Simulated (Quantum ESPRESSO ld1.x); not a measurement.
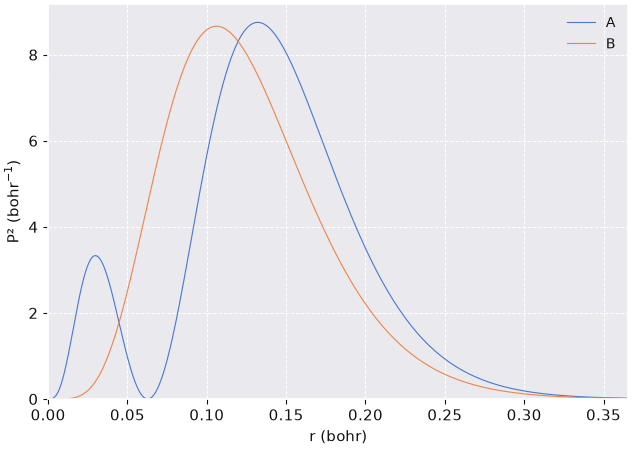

The neptunium ion Np⁷³⁺ in the configuration [Ar] 3d2 (high spin). All numbers are computed, not measured: scalar-relativistic Kohn-Sham, LDA (Slater exchange, Perdew-Wang correlation), spin-polarised, spherical densities, point nucleus (Quantum ESPRESSO ld1.x 7.5).

```
 &input
    atom='Np',
    iswitch=1,
    rel=1,
    lsd=1,
    dft='PW',
    config='[Ar] 3d2 4s0 4p0',
    verbosity='high',
    prefix='ld1',
    max_out_wfc=37,
    file_charge='ld1.rho',
 /
```

The plot shows the radial probability densities P² of 3p up and 3d up.

> Which curve belongs to which orbital?

A is 3p up; B is 3d up. 3d up: outer maximum at 0.106 bohr, ⟨r⟩ = 0.126 bohr, 0 nodes, eigenvalue −9062 eV; 3p up: outer maximum at 0.133 bohr, ⟨r⟩ = 0.141 bohr, 1 node, eigenvalue −9843 eV.

Timing: the run behind this took 0.75 s of wall time on one thread (processor not recorded).
